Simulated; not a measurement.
# The band structure of Ti₂CO₂

A single layer of Ti₂CO₂ with a hexagonal cell, 4.4 Å from its lowest to its highest nuclei, with a = 3.010 Å in the plane. The bands below were taken from a PBE calculation by the program (a plane-wave cutoff of 420 eV and 9 × 9 × 1 k-points). Dots are the computed points. Zero is the top of the valence band.

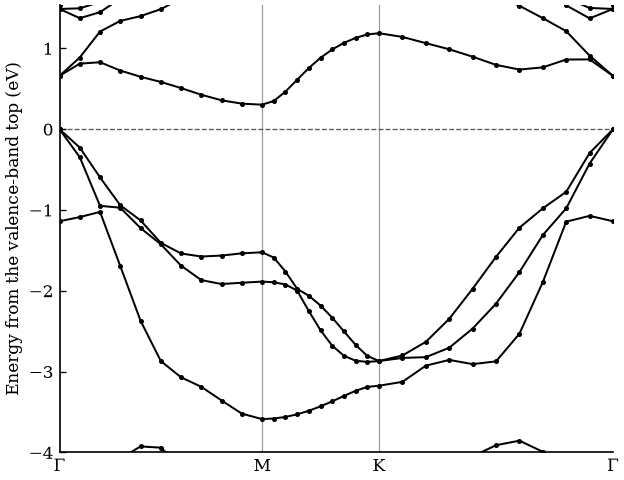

Along this path the valence-band top lies at Γ and the conduction-band bottom at M. The gap between them is 0.30 eV and indirect; the smallest vertical gap is 0.66 eV, at Γ. The uppermost set of filled bands, three in number, spans 3.6 eV on these lines. PBE as a rule gives too small a gap, so the measured one is probably larger.

The run (SCF and bands, PBE, Ti2CO2, 5 atoms, k-mesh 9×9×1, cutoff 420 eV) took 2.5 s on 8 threads of Arm Neoverse V1, shared host.
